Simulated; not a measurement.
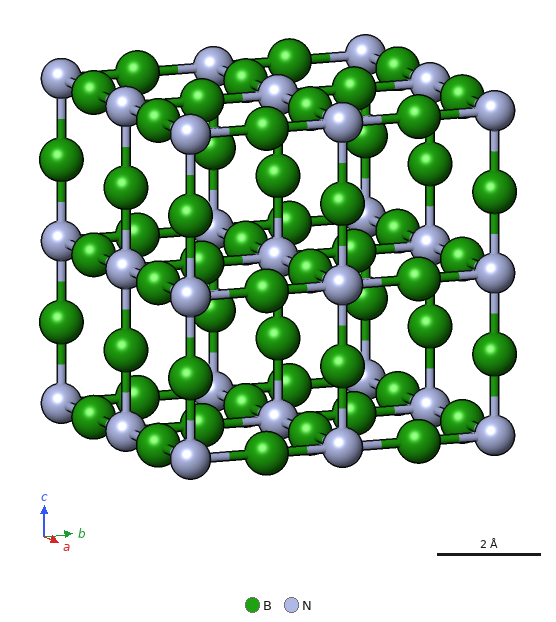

**Figure 1.** The structure as given in the input (ball-and-stick view of the cell of the calculation, repeated 2 × 2 × 2, seen slightly off an axis).

Single-point calculation of B₃N

B₃N (4 atoms in the cell), computed with DFT PBE, scalar-relativistic, plane waves, PAW, no spin polarisation.

The structure was made by swapping elements on the sites of another compound; it need not be a known phase. It belongs to a series of runs on one base structure; here: anti-ReO3 type (Pm-3m, No. 221).

Input file:
```yaml
crystal:
  lattice:
    - [3.2218279402, 0.0, 0.0]
    - [0.0, 3.2218279402, 0.0]
    - [0.0, 0.0, 3.2218279402]
  atoms:
    - { symbol: B, position: [0.5, 0.0, 0.0] }
    - { symbol: B, position: [0.0, 0.5, 0.0] }
    - { symbol: B, position: [0.0, 0.0, 0.5] }
    - { symbol: "N", position: [0.0, 0.0, 0.0] }
basis:
  ecutwfc: 420
kpoints:
  mp_grid: { grid: [6, 6, 6] }
hamiltonian:
  xc: pbe
scf:
  occupations: { method: gaussian, width: 0.1 }
  lower_state_search: "off"
output:
  forces: true
  stress: true
  eigenvalues: true
```

Hardware: 1 thread of Intel Xeon @ 2.50GHz (Skylake/Cascade Lake), 256 GiB of memory available, shared host.

Launch command:
```bash
dft run input.yaml --threads 1 --pin off --max-ram 2560MiB --backend cpu --events-out ev --progress --plain --runs-dir out
```

Log:
```
Engine: dft, x86_64-unknown-linux-gnu
Pseudopotentials: kind: paw
Pseudopotential: B, paw, valence charge 3, recommended cutoff 420 eV (normal), B.paw
Pseudopotential: N, paw, valence charge 5, recommended cutoff 420 eV (normal), N.paw
Functional definition: PBE
  parameter kappa = 0.804
  parameter beta = 0.06672455060314922
  exchange = pbe_x(kappa = kappa, mu = beta*pi^2/3)
  correlation = pbe_c(beta = beta)
Crystal: 4 atoms, lattice volume = 33.443 Å³
Basis set: ecut = 420 eV, 619 PW (Γ), exchange–correlation on 48×48×48 points (8 copies of the dense FFT grid, shifted against one another)
Bands: 11, of which v1, the nominal top of the filled ones, is band 7 counted from 1 (6 counted from 0)
Symmetry: 48 space group operations
Space group: Pm-3m (ITA 221), of the structure as read, at distance tolerance 3.2e-5 Å
k-points: 20 of 216
Non-local potential: B, projectors of the file, l = 0: 2, l = 1: 2, l = 2: 1
Non-local potential: N, projectors of the file, l = 0: 2, l = 1: 2, l = 2: 1
PAW form: soft (Blöchl's): semilocal exchange-correlation on the pseudo side does not see the compensation charge
PAW one-centre angular grid: B, 110 points (default); XC on 64 Gauss nodes
PAW one-centre angular grid: N, 110 points (default); XC on 64 Gauss nodes
Initial density: superposition of atomic densities (neutral atoms: chi_scale 0, normalization atom), corrected by the library's trained network
Initial wavefunctions: pseudopotential atomic-orbital guess
Functional: x = pbe(κ = 0.804, μ = 0.2195149727645171), c = pbe(β = 0.06672455060314922)
SCF iter   1: F=—  HF=-841.603185 eV  |F-HF|=—  |Δ(HF+E_count)|=         —  Δρ=1.08e-2  dr2=6.99e-2  ethr=1.77e-3  ⟨swp⟩=5.3  Hψ=1265  notcnv=0
preconditioner: auto → none  [metal: Δε(μ)=0.014 eV  Ē_g=11.684 eV  σ=0.100 eV  W_gap=0.08  n_scr=6 (ndim 8)  ℏωp=24.0 eV  f_vac=0.000  D(μ)=4.43/eV (n_scr^D=80)  sad-step TF]
SCF iter   2: F=—  HF=-841.594900 eV  |F-HF|=—  |Δ(HF+E_count)|=   8.28e-3  Δρ=7.78e-3  dr2=3.91e-2  ethr=4.99e-4  ⟨swp⟩=1.0  Hψ=380  notcnv=0
SCF iter   3: F=—  HF=-841.583367 eV  |F-HF|=—  |Δ(HF+E_count)|=   1.15e-2  Δρ=1.47e-3  dr2=1.44e-3  ethr=2.79e-4  ⟨swp⟩=2.4  Hψ=337  notcnv=0
SCF iter   4: F=—  HF=-841.582914 eV  |F-HF|=—  |Δ(HF+E_count)|=   4.52e-4  Δρ=2.08e-4  dr2=1.21e-5  ethr=1.03e-5  ⟨swp⟩=2.2  Hψ=303  notcnv=0
SCF iter   5: F=—  HF=-841.582953 eV  |F-HF|=—  |Δ(HF+E_count)|=   3.87e-5  Δρ=1.78e-5  dr2=1.16e-7  ethr=8.64e-8  ⟨swp⟩=2.5  Hψ=358  notcnv=0
SCF iter   6: F=-841.582953 eV  HF=-841.582953 eV  |F-HF|=5.59e-10  |Δ(HF+E_count)|=   2.27e-8  Δρ=2.81e-6  dr2=1.52e-9  ethr=7.14e-10  ⟨swp⟩=5.3  Hψ=1064  notcnv=0
SCF 1 converged in 6 iterations: F = -841.582953 eV  dr2 = 1.52e-9
  greatest PAW one-centre occupation: 0.823 electrons in one spin orbital (limit 2), on the N atom at site 3 (counted from 0), in its partial waves of l = 0
```

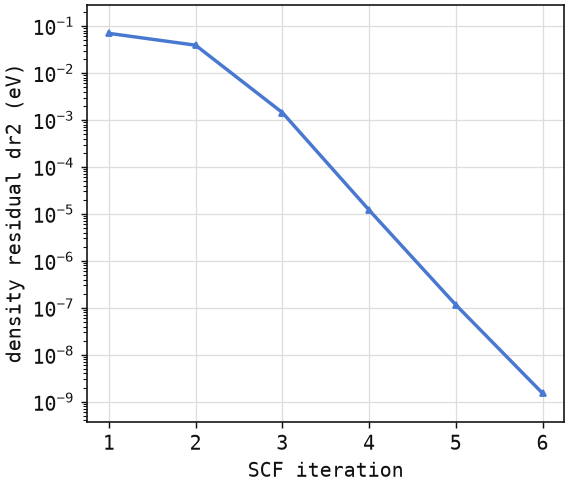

**Figure 2.** Convergence of the self-consistent field: density residual dr2 against the SCF iteration. The residual falls at every step.

```
SCF converged after 6 iterations
Free energy (F): -841.582953 eV
Harris-Foulkes:  -841.582953 eV  (|F-HF|=5.59e-10)
Internal energy: -841.562082 eV  (E = F + TS)
E sigma→0 (E₀):  -841.572518 eV
Entropy (-TS):   -0.020871 eV (-5.218 meV/atom)
Fermi energy:    9.422151 eV
--- Per-component energies (eV) ---
  E_band       = 0.007504
  E_kinetic    = 266.784828
  E_local      = -378.083340  (includes V_loc(G=0)·N_el)
  E_nonlocal   = 83.724916
  E_hartree    = 119.793524
  E_xc         = -152.241440
  E_vxc        = -185.534177  (∫ρ·V_xc dr)
  E_paw        = -362.244699  (= ΣΔE_a)
  E_vpaw       = -26.471771  (= ΣTr[D̂ρ^β])
  E_aug_tail   = 0.000084  (compensation charges beyond the density's cutoff)
  E_ewald      = -419.295955
  E_smearing   = -0.020871  (= −TS)
  E_closure    = -0.000000  (closes the sum)
  Σ components = -841.582953   (vs F -841.582953, Δ=0.00e0)
--- Forces (eV/Å), atoms counted from 1 ---
  atom   1  B     -0.00000000     0.00000000    -0.00000000
  atom   2  B      0.00000000     0.00000000    -0.00000000
  atom   3  B      0.00000000     0.00000000     0.00000000
  atom   4  N     -0.00000000     0.00000000     0.00000000
  max |Σ_I F_I| component: 1.27e-30 eV/Å
--- Stress (GPa, compression-positive) ---
        8.424639       0.000000       0.000000
        0.000000       8.424639       0.000000
        0.000000       0.000000       8.424639
  P = ⅓ Tr σ = 8.4246 GPa (84.246 kbar)
--- Band table (eV; the first three rows and the last of 20) ---
  k-point 0: bands = ["-12.8841", "-2.0774", "-2.0774", "-2.0774", "3.6780", "7.5668", "7.5668", "12.1536", "12.1536", "12.1536", "13.5187"]
  k-point 1: bands = ["-12.7896", "-2.8032", "-1.9556", "-1.9556", "4.4064", "7.7958", "7.9154", "11.5841", "11.5841", "12.2646", "12.8456"]
  k-point 2: bands = ["-12.5846", "-3.9310", "-1.6911", "-1.6911", "5.3878", "8.4418", "8.5158", "10.1924", "10.1924", "11.4624", "13.0793"]
  k-point 19: bands = ["-11.9840", "-2.4164", "-2.4164", "-2.4164", "4.0140", "4.0140", "4.0140", "13.4219", "14.8113", "14.8113", "14.8113"]
```

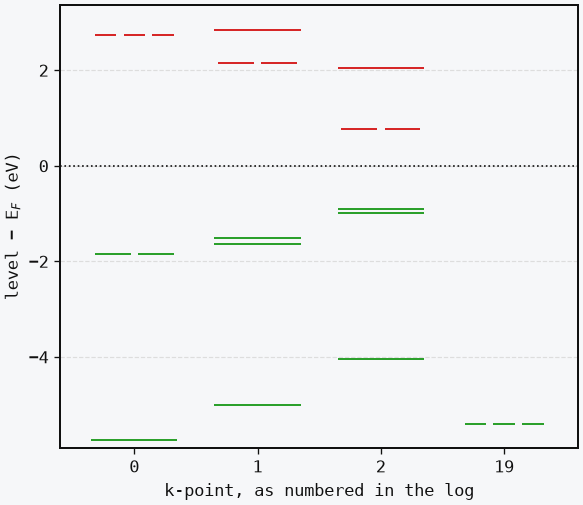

**Figure 3.** Kohn–Sham levels near the Fermi level (dotted) at the few k-points that the log prints; levels within 0.02 eV of each other stand side by side. The system is metallic on the full mesh.

Results in brief:

| quantity | value |
| --- | --- |
| outcome | converged |
| space group (tolerance 0.01 Å) | Pm-3m (221) |
| electrons treated | 14 |
| free energy | −841.5830 eV |
| Fermi energy | 9.422 eV |
| gap on the k-point mesh | none (metallic) |
| pressure | 8.42 GPa |
| largest force (length of the vector) | under 0.001 eV/Å |
| wall time | 0.95 s |
| peak memory | 0.31 GiB |

Notes:

The cell is under a pressure of 8.4 GPa at this level, so it is not at its equilibrium volume.
